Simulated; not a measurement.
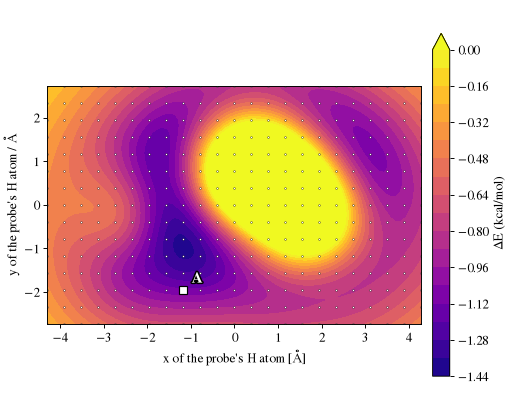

CH₂OSSi (SMILES OC=[Si]=S) with the probe H2. 
- The probe is moved over a plane parallel to the molecule's main plane, 2.45 Å above it.
- First axis: x of the probe's H atom. Second axis: y of the probe's H atom.
- Nothing is relaxed (molecule and probe rigid, the probe upright with H nearest the plane).
- Grid: 23 × 15 points.
- Points are written as (first, second).
- All energies are given in kcal/mol relative to molecule and probe far apart, each relaxed in its own basis (no counterpoise correction).
- Theory: RKS PBE-D4/def2-SVPD.

The picture shows filled contours, dots at the grid points, one colour for all values above the top of the scale, the point A. Between grid points the surface is interpolated.

> Which way does the force act at A, and how strong is it?

A, at (−1.17 Å, −1.95 Å), is not a stationary point. The computed force is 0.021 eV/Å in the plane, pointing up in the picture (components 0.001 and 0.021 eV/Å).

The run behind this (8 atoms in its input) needed 21 min of wall time on one thread of Arm Neoverse V2. Command: `dft run input.yaml --threads 1 --pin off --max-ram 2560MiB --backend cpu --events-out ev --progress --plain --runs-dir out`. The host was shared, so the time is rough. The program was a development build.
